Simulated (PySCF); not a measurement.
# F2H8Si4: what the fields show

```xyz
14

F    -1.8398    1.4899   -0.6075
Si   -2.5686    0.1771    0.0100
Si   -0.8448   -1.2845    0.4650
Si    1.1541   -0.6729   -0.5671
F     2.1883   -1.9073   -0.3027
Si    2.2423    1.2654    0.0804
H    -3.3163    0.7325    1.1328
H    -3.5177   -0.1776   -1.0402
H    -1.2845   -2.6482    0.1198
H    -0.6638   -1.3586    1.9287
H     1.0230   -0.7963   -2.0269
H     2.3987    1.3298    1.5386
H     3.5831    1.4276   -0.4903
H     1.4452    2.4227   -0.3276
```

Geometry: GFN2-xTB.

All numbers below come from CAM-B3LYP/def2-SVPD, SCF density, gas phase in PySCF.

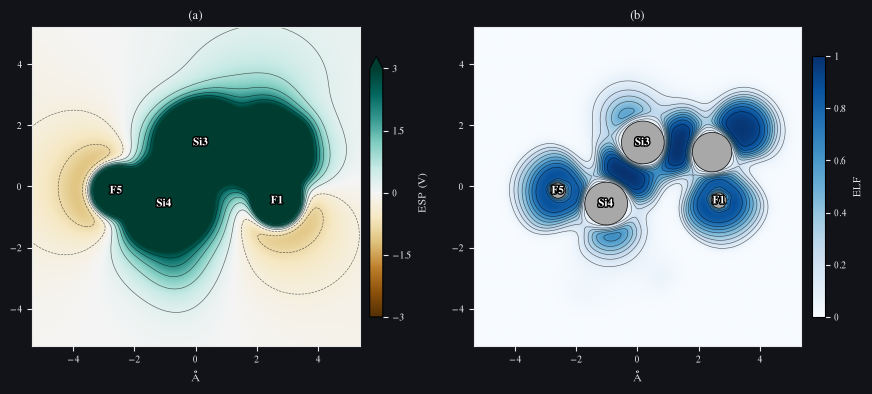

Figure 1. (a) molecular electrostatic potential; (b) ELF on the plane of atoms Si3, Si4 and F5. Grey discs cover the atomic cores in the ELF map.

### Describe what can be read from this map.

The section cuts through F and Si sites.
Si–F (1.63 Å): the ELF peaks at about 0.85 in the valence shell of F, 0.6 Å from its nucleus, and is about 0.50 at the midpoint.
Si–Si (2.33 Å): the ELF peaks at about 1 between the atoms; localised, covalent bonding.
The ELF also peaks beside F5 and F1, away from the bonds: lone-pair regions.
In this plane, outside the dense part of the molecule, the potential is most negative (−1.1 V) near F5.

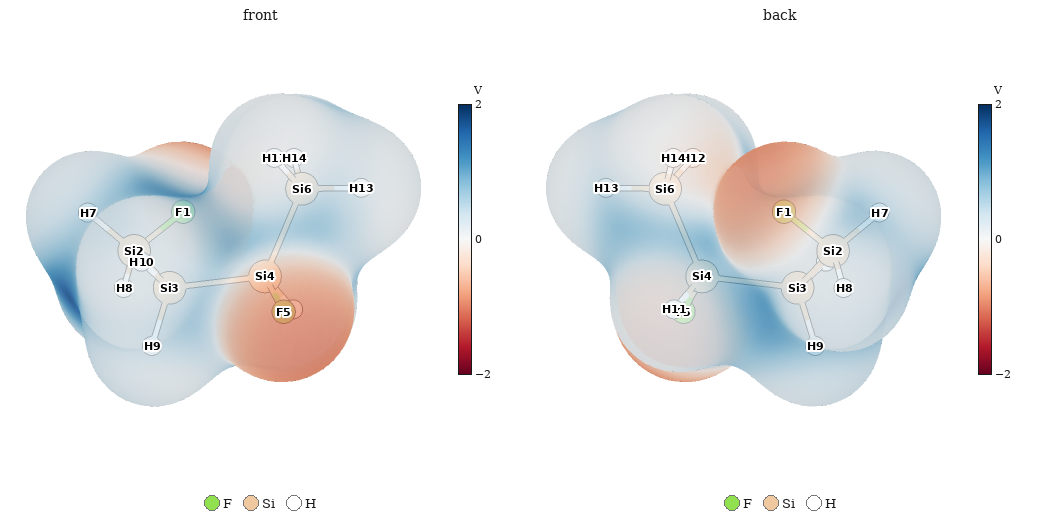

Figure 2. The molecular electrostatic potential painted on the density surface at 0.001 e/bohr³, seen from the front and from behind; red is negative and blue positive.

### Which sites attract a positive test charge, and which a negative one?

A positive charge is drawn to the negative regions and a negative charge to the positive ones. The most negative region (about −1.0 V, or −23 kcal/mol for a unit charge) lies over F5, the most positive (about +1.6 V, or +37 kcal/mol for a unit charge) over Si2.

### How polar is the molecule by this calculation?

Its dipole moment is 1.33 D.

Timing: the TDDFT CAM-B3LYP/def2-SVPD run behind this (14 atoms in its input) needed 88 s of wall time on one thread of Arm Neoverse N1, with a peak memory of 0.95 GiB. The host was shared with other jobs.
